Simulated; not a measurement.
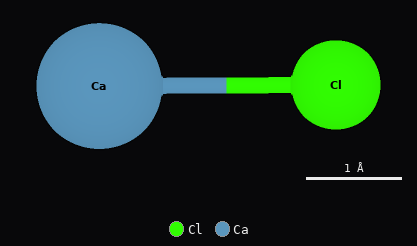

*The structure (ball-and-stick view, seen at a tilt). Sticks mark near contacts.*

Bond lengths as drawn: Ca–Cl 2.49 Å.

**CaCl: frequency calculation**

- system: CaCl (calcium monochloride), multiplicity 2
- method: CCSD(T)/cc-pVDZ, UHF

The geometry was optimised with CCSD(T)/cc-pVDZ.

Input file:
```yaml
crystal:
  periodic: [false, false, false]
  atoms:
    - {symbol: Cl, position_ang: [0.000000, 0.000000, -0.063299]}
    - {symbol: Ca, position_ang: [-0.000000, -0.000000, 2.427679]}
basis:
  gaussian:
    orbitals: cc-pVDZ
magnetization:
  spin_polarized: true
  initial_magnetization: 1
correlation:
  method: ccsd_t
accuracy: high
scf:
  omitted_lower_state_checks: [cluster_reference]
phonons:
  temperatures: {t_min: 298.15, t_max: 298.15, t_step: 1}
```

Launch command:
```bash
dft run molecule.yaml --threads 1 --pin off --max-ram 3480MiB --events-out events.jsonl --progress --plain --runs-dir runs
```

What the program printed:
```
Functional definition: HF
  name "HF"
  exchange = exact_x
  correlation = 0
these checks for a lower state are left out or cut short: cluster_reference
910 factors; integrals over basis functions are off by at most 2.3e-9 eV
mean field evaluation 1: about -30920.5564 eV, gradient 1.1e1 eV
mean field evaluation 2: about -30920.5587 eV, gradient 1.1e1 eV
mean field evaluation 4: about -30921.7196 eV, gradient 1.1e0 eV
mean field evaluation 8: about -30921.7685 eV, gradient 7.8e-3 eV
mean field -30921.76847037 eV, -1136.3540317588 hartree, gradient 1.6e-8 eV, S^2 0.750404; 0 other end points of the search recorded, 0 dependent functions left out
10 core orbitals not correlated: weight in the atoms' cores, before any rotation towards them, 1.000 or more for the frozen orbitals, at most 0.000 for the correlated occupied ones
reference -30921.76847037 eV, -1136.3540317588 hartree; 9, 8 occupied and 26, 27 virtual orbitals, 910 factors
second order -6.15706032 eV of doubles, -0.00000000 eV of singles
cycle   1  -6.58400400 eV  change   -4.3e-1 eV  update   4.5e-2
cycle   2  -6.68078707 eV  change   -9.7e-2 eV  update   1.7e-2
cycle   3  -6.69983531 eV  change   -1.9e-2 eV  update   9.5e-3
cycle   4  -6.69709803 eV  change    2.7e-3 eV  update   4.3e-3
cycle   5  -6.69569520 eV  change    1.4e-3 eV  update   1.6e-3
cycle   6  -6.69594774 eV  change   -2.5e-4 eV  update   6.1e-4
cycle   7  -6.69610529 eV  change   -1.6e-4 eV  update   2.4e-4
cycle   8  -6.69612039 eV  change   -1.5e-5 eV  update   7.0e-5
cycle   9  -6.69612032 eV  change    6.5e-8 eV  update   2.7e-5
cycle  10  -6.69611768 eV  change    2.6e-6 eV  update   9.2e-6
cycle  11  -6.69611732 eV  change    3.6e-7 eV  update   3.9e-6
cycle  12  -6.69611741 eV  change   -8.6e-8 eV  update   1.6e-6
cycle  13  -6.69611744 eV  change   -3.9e-8 eV  update   4.7e-7
cycle  14  -6.69611748 eV  change   -3.2e-8 eV  update   1.5e-7
cycle  15  -6.69611747 eV  change    5.6e-9 eV  update   5.6e-8
cycle  16  -6.69611746 eV  change    9.5e-9 eV  update   2.1e-8
cycle  17  -6.69611747 eV  change   -7.2e-9 eV  update   1.2e-8
cycle  18  -6.69611709 eV  change    3.8e-7 eV  update   5.9e-8
cycle  19  -6.69611707 eV  change    2.6e-8 eV  update   1.4e-8
cycle  20  -6.69611706 eV  change    3.8e-9 eV  update   3.7e-9
cycle  21  -6.69611706 eV  change  -2.8e-10 eV  update   1.4e-9
perturbative correction -0.10085232 eV, -0.0037062544 hartree
the calculation of the forces begins
mean field evaluation 16: about -30921.7685 eV, gradient 1.6e-8 eV
these checks for a lower state are left out or cut short: starts, cluster_reference, orbital_swaps, neighbouring_geometries, increment
910 factors; integrals over basis functions are off by at most 2.3e-9 eV
mean field -30921.76847069 eV, -1136.3540317704 hartree, gradient 6.8e-9 eV, S^2 0.750404; 0 other end points of the search recorded, 0 dependent functions left out
[... from here on the field's lines of each further geometry are left out, up to the last ...]
10 core orbitals not correlated: weight in the atoms' cores, before any rotation towards them, 1.000 or more for the frozen orbitals, at most 0.000 for the correlated occupied ones
reference -30921.76906930 eV, -1136.3540537690 hartree; 9, 8 occupied and 26, 27 virtual orbitals, 910 factors
second order -6.15637538 eV of doubles, -0.00000000 eV of singles
cycle   1  -6.58339020 eV  change   -4.3e-1 eV  update   4.5e-2
cycle   2  -6.68016992 eV  change   -9.7e-2 eV  update   1.7e-2
cycle   3  -6.69923818 eV  change   -1.9e-2 eV  update   9.5e-3
cycle   4  -6.69649943 eV  change    2.7e-3 eV  update   4.3e-3
cycle   5  -6.69509638 eV  change    1.4e-3 eV  update   1.6e-3
cycle   6  -6.69534782 eV  change   -2.5e-4 eV  update   6.1e-4
cycle   7  -6.69550570 eV  change   -1.6e-4 eV  update   2.4e-4
cycle   8  -6.69552091 eV  change   -1.5e-5 eV  update   7.0e-5
cycle   9  -6.69552083 eV  change    8.5e-8 eV  update   2.7e-5
cycle  10  -6.69551827 eV  change    2.6e-6 eV  update   9.3e-6
cycle  11  -6.69551786 eV  change    4.2e-7 eV  update   3.9e-6
cycle  12  -6.69551788 eV  change   -1.9e-8 eV  update   1.6e-6
cycle  13  -6.69551803 eV  change   -1.6e-7 eV  update   4.8e-7
cycle  14  -6.69551795 eV  change    8.6e-8 eV  update   1.5e-7
cycle  15  -6.69551796 eV  change   -1.3e-8 eV  update   5.7e-8
cycle  16  -6.69551794 eV  change    2.2e-8 eV  update   2.2e-8
cycle  17  -6.69551795 eV  change   -9.1e-9 eV  update   1.2e-8
cycle  18  -6.69551762 eV  change    3.3e-7 eV  update   5.6e-8
cycle  19  -6.69551759 eV  change    2.2e-8 eV  update   1.5e-8
cycle  20  -6.69551759 eV  change    2.2e-9 eV  update   4.0e-9
cycle  21  -6.69551759 eV  change  -2.7e-10 eV  update   1.6e-9
perturbative correction -0.10082624 eV, -0.0037052961 hartree
the calculation of the forces begins
these checks for a lower state are left out or cut short: starts, cluster_reference, orbital_swaps, neighbouring_geometries, increment
910 factors; integrals over basis functions are off by at most 2.3e-9 eV
mean field -30921.76781364 eV, -1136.3540076243 hartree, gradient 3.0e-8 eV, S^2 0.750405; 0 other end points of the search recorded, 0 dependent functions left out
10 core orbitals not correlated: weight in the atoms' cores, before any rotation towards them, 1.000 or more for the frozen orbitals, at most 0.000 for the correlated occupied ones
reference -30921.76781364 eV, -1136.3540076243 hartree; 9, 8 occupied and 26, 27 virtual orbitals, 910 factors
second order -6.15774960 eV of doubles, -0.00000000 eV of singles
cycle   1  -6.58462145 eV  change   -4.3e-1 eV  update   4.5e-2
cycle   2  -6.68140729 eV  change   -9.7e-2 eV  update   1.7e-2
cycle   3  -6.70043659 eV  change   -1.9e-2 eV  update   9.5e-3
cycle   4  -6.69769981 eV  change    2.7e-3 eV  update   4.3e-3
cycle   5  -6.69629819 eV  change    1.4e-3 eV  update   1.6e-3
cycle   6  -6.69655148 eV  change   -2.5e-4 eV  update   6.1e-4
cycle   7  -6.69670848 eV  change   -1.6e-4 eV  update   2.4e-4
cycle   8  -6.69672363 eV  change   -1.5e-5 eV  update   7.0e-5
cycle   9  -6.69672349 eV  change    1.3e-7 eV  update   2.7e-5
cycle  10  -6.69672095 eV  change    2.5e-6 eV  update   9.2e-6
cycle  11  -6.69672044 eV  change    5.1e-7 eV  update   3.9e-6
cycle  12  -6.69672051 eV  change   -6.8e-8 eV  update   1.6e-6
cycle  13  -6.69672063 eV  change   -1.2e-7 eV  update   4.7e-7
cycle  14  -6.69672059 eV  change    3.4e-8 eV  update   1.5e-7
cycle  15  -6.69672054 eV  change    5.3e-8 eV  update   5.5e-8
cycle  16  -6.69672052 eV  change    1.6e-8 eV  update   2.2e-8
cycle  17  -6.69672052 eV  change  -1.2e-10 eV  update   1.2e-8
cycle  18  -6.69672031 eV  change    2.2e-7 eV  update   5.9e-8
cycle  19  -6.69672029 eV  change    1.9e-8 eV  update   1.5e-8
cycle  20  -6.69672029 eV  change    2.3e-9 eV  update   3.9e-9
cycle  21  -6.69672029 eV  change  -3.9e-10 eV  update   1.6e-9
perturbative correction -0.10087874 eV, -0.0037072252 hartree
the calculation of the forces begins
Total energy: -30928.56543976 eV, -1136.6038157765 hartree
Atom 0 at     0.000000     0.000000    -0.063299 Å, force    -0.000000    -0.000000    -0.000062 eV/Å
Atom 1 at     0.000000     0.000000     2.427679 Å, force     0.000000     0.000000     0.000062 eV/Å
Dipole moment:    -0.000000     0.000000     0.920107 e Å
Vibrations: 352.48 cm⁻¹, zero-point energy 0.021851 eV
Checks for a lower state left out: cluster_reference
```

Summary:

| quantity | value |
| --- | --- |
| outcome | converged |
| total energy | −1136.603816 hartree |
| SCF energy | −1136.354032 hartree |
| MP2 energy | −1136.580300 hartree |
| CCSD energy | −1136.600110 hartree |
| correlation energy | −0.249784 hartree |
| (T) correction | −0.003706 hartree |
| basis functions | 45 |
| largest force | 0.000 eV/Å |
| T1 diagnostic | 0.011 |
| ⟨S²⟩ | 0.750 |
| SCF solution under orbital rotations | stable |
| zero-point energy | 0.000803 hartree |
| wavenumbers, lowest and highest | 352 cm⁻¹ |
| hardware | 1 thread of Intel Xeon (Granite Rapids), 12 GiB of memory available, shared host |
| wall time | 96 s |
| peak memory | 0.24 GiB |
